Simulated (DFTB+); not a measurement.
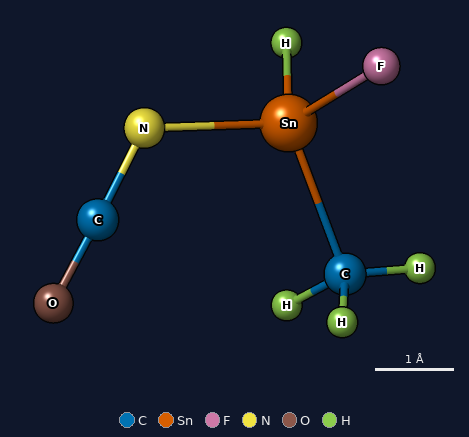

Figure 1. The structure as given in the input (ball-and-stick view, seen at a tilt). Sticks mark near contacts. Bond lengths as drawn: C–H 1.06 to 1.10 Å, C–N 1.34 Å, C–O 1.23 Å, C–Sn 2.16 Å, F–Sn 1.93 Å, H–Sn 1.75 Å and N–Sn 2.01 Å.

## C$_{2}$H$_{4}$FNOSn: energy and gradient calculation

- system: C$_{2}$H$_{4}$FNOSn, SMILES [CH3][SnH]([F])[N]=C=O
- method: GFN1-xTB, R-SCC, dispersion built in (DFTB+ 25.1)

The geometry: force field.

## Output
```
|  DFTB+ development version (commit: a23bfb2)

Reading input file 'dftb_in.hsd'
Parser version: 14

--------------------------------------------------------------------------------

Processed input in HSD format written to 'dftb_pin.hsd'

Starting initialization...
--------------------------------------------------------------------------------
OpenMP threads:              1
Chosen random seed:          10050651
Current stacksize:           unlimited
Mode:                        Static calculation
Self consistent charges:     Yes
SCC-tolerance:                 0.100000E-04
Max. scc iterations:                    100
Shell resolved Hubbard:      Yes
Spin polarisation:           No
Nr. of up electrons:            17.000000
Nr. of down electrons:          17.000000
Periodic boundaries:         No
Electronic solver:           Relatively robust
Mixer:                       Anderson mixer
Mixing parameter:                  0.050000
Nr. of chrg. vectors to mix:              4
Max. SCC-cycles:                        100
tblite library version:      0.3.0
-> parametrization:          GFN1-xTB
-> repulsion:                Yes
-> dispersion:               Yes
-> halogen bonding:          Yes
-> electrostatics:           Yes
   -> isotropic:             Yes
   -> anisotropic:           No
   -> third-order:           Yes
Electronic temperature:              0.950045E-03 H      0.258520E-01 eV
Initial charges:             Set automatically (system chrg:   0.000E+00)
Included shells:             C:  s, p
                            Sn:  s, p, d
                             F:  s, p
                             N:  s, p
                             O:  s, p
                             H:  s, s2
Extra options:
                             Mulliken analysis
                             Force calculation
Force type                   original

--------------------------------------------------------------------------------

***  Geometry step: 0

 iSCC Total electronic   Diff electronic      SCC error
    1   -0.21504407E+02    0.00000000E+00    0.14314725E+01
    2   -0.21526230E+02   -0.21504407E+02    0.13997120E+01
    3   -0.21714074E+02   -0.21822347E-01    0.17039572E+01
    4   -0.21973124E+02   -0.18784428E+00    0.74757261E+00
    5   -0.21193737E+02   -0.25904946E+00    0.25711045E+01
    6   -0.21332273E+02    0.77938686E+00    0.23392242E+01
    7   -0.21981942E+02   -0.13853668E+00    0.25252453E+00
    8   -0.21985107E+02   -0.64966868E+00    0.15880133E+00
    9   -0.21989772E+02   -0.31654209E-02    0.13843313E+00
   10   -0.21993552E+02   -0.46648776E-02    0.66893215E-01
   11   -0.21994148E+02   -0.37799901E-02    0.48394238E-01
   12   -0.21994601E+02   -0.59562849E-03    0.53178612E-01
   13   -0.21995105E+02   -0.45306770E-03    0.19710475E-01
   14   -0.21995112E+02   -0.50434910E-03    0.19468226E-01
   15   -0.21995157E+02   -0.66415199E-05    0.17231916E-01
   16   -0.21995169E+02   -0.44947135E-04    0.16328510E-01
   17   -0.21995193E+02   -0.12311984E-04    0.62383050E-02
   18   -0.21995195E+02   -0.23823531E-04    0.55685171E-02
   19   -0.21995202E+02   -0.21358539E-05    0.32077471E-02
   20   -0.21995202E+02   -0.68736553E-05    0.28662333E-02
   21   -0.21995203E+02   -0.30440453E-06    0.24063483E-02
   22   -0.21995203E+02   -0.16121994E-06    0.21999752E-02
   23   -0.21995203E+02   -0.10574350E-06    0.14786457E-02
   24   -0.21995203E+02   -0.42675892E-06    0.14647105E-02
   25   -0.21995203E+02   -0.33271665E-07    0.79695352E-03
   26   -0.21995203E+02    0.15563636E-07    0.71969236E-03
   27   -0.21995203E+02   -0.88516998E-08    0.51413691E-03
   28   -0.21995203E+02   -0.32999125E-07    0.46115130E-03
   29   -0.21995203E+02    0.41879211E-08    0.34386947E-03
   30   -0.21995203E+02    0.71933250E-08    0.29751122E-03
   31   -0.21995203E+02   -0.13389897E-07    0.26194707E-03
   32   -0.21995203E+02   -0.18749734E-07    0.26789842E-03
   33   -0.21995203E+02   -0.17666864E-08    0.28158579E-03
   34   -0.21995203E+02    0.14045973E-08    0.26185976E-03
   35   -0.21995203E+02   -0.24802205E-09    0.17069973E-03
   36   -0.21995203E+02   -0.27612863E-08    0.15912526E-03
   37   -0.21995203E+02   -0.79044327E-10    0.74358870E-04
   38   -0.21995203E+02   -0.19097968E-09    0.68645241E-04
   39   -0.21995203E+02   -0.32911629E-09    0.55277920E-04
   40   -0.21995203E+02   -0.21613289E-09    0.49988645E-04
   41   -0.21995203E+02    0.14917845E-09    0.36346856E-04
   42   -0.21995203E+02    0.16928325E-09    0.30420830E-04
   43   -0.21995203E+02   -0.14976109E-09    0.34529233E-04
   44   -0.21995203E+02   -0.30450309E-09    0.33041973E-04
   45   -0.21995203E+02   -0.25796254E-10    0.29964017E-04
   46   -0.21995203E+02   -0.22907898E-10    0.28553031E-04
   47   -0.21995203E+02   -0.27924330E-11    0.24998923E-04
   48   -0.21995203E+02   -0.52580162E-12    0.22659580E-04
   49   -0.21995203E+02    0.10125234E-10    0.12820363E-04
   50   -0.21995203E+02   -0.19824142E-11    0.88158113E-05

Total Energy:                      -21.8736546535 H         -595.2124 eV
Extrapolated to 0K:                -21.8736546535 H         -595.2124 eV
Total Mermin free energy:          -21.8736546535 H         -595.2124 eV
Force related energy:              -21.8736546535 H         -595.2124 eV

--------------------------------------------------------------------------------
--------------------------------------------------------------------------------
SCC                                    +       0.04 ( 85.7%)       0.07 ( 90.9%)
--------------------------------------------------------------------------------
Missing                                +       0.01 ( 14.3%)       0.01 (  9.1%)
Total                                  =       0.05 (100.0%)       0.08 (100.0%)
--------------------------------------------------------------------------------
```

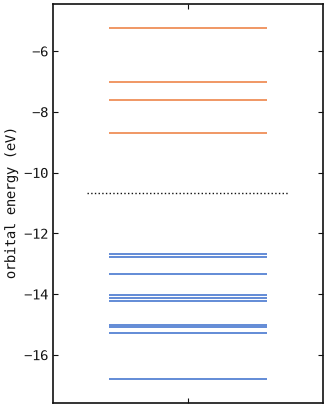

Figure 2. Orbital energies near the frontier; the dotted line parts filled from empty levels, and levels within 0.02 eV of each other stand side by side. Highest filled −12.67 eV, lowest empty −8.68 eV, 3.99 eV apart.

This output came from the following input.

## The input (dftb_in.hsd)
```
Geometry = GenFormat {
  10 C
  C Sn F N O H
     1  1      0.360100     -1.379800     -0.441900
     2  2      0.783400      0.430700      0.659800
     3  3      0.916700     -0.012600      2.530200
     4  4     -0.635600      1.837200      0.409200
     5  1     -1.711200      1.549500     -0.334200
     6  5     -2.691100      1.308600     -1.028900
     7  6      1.145100     -2.082300     -0.315700
     8  6     -0.609900     -1.736600     -0.095000
     9  6      0.222000     -1.062000     -1.486900
    10  6      2.303600      1.096100      0.106200
}

Hamiltonian = xTB {
  Method = "GFN1-xTB"
  MaxSCCIterations = 100
  Mixer = Anderson {}
}

Analysis = {
  PrintForces = Yes
}

Options = {
  WriteResultsTag = Yes
}

ParserOptions = {
  ParserVersion = 14
}
```

Run as:
```bash
dftb+ > dftb.out
```

## Results in brief

```json
{"quantity": "outcome", "value": "converged"}
{"quantity": "total energy", "value": "−21.873655 hartree"}
{"quantity": "basis functions", "value": "37"}
{"quantity": "largest force", "value": "8.865 eV/Å"}
{"quantity": "HOMO", "value": "−12.67 eV"}
{"quantity": "LUMO", "value": "−8.68 eV"}
{"quantity": "dipole moment", "value": "4.35 D"}
{"quantity": "hardware", "value": "1 thread of Intel Xeon @ 2.70GHz, 189 GiB of memory available, shared host"}
{"quantity": "peak memory", "value": "0.07 GiB"}
```

Settings chosen away from the usual ones: mixer.

Time and hardware: the DFTB+ run behind this (10 atoms in its input) took 0.12 s on one thread of Intel Xeon at 2.7 GHz. The machine was shared with other jobs.
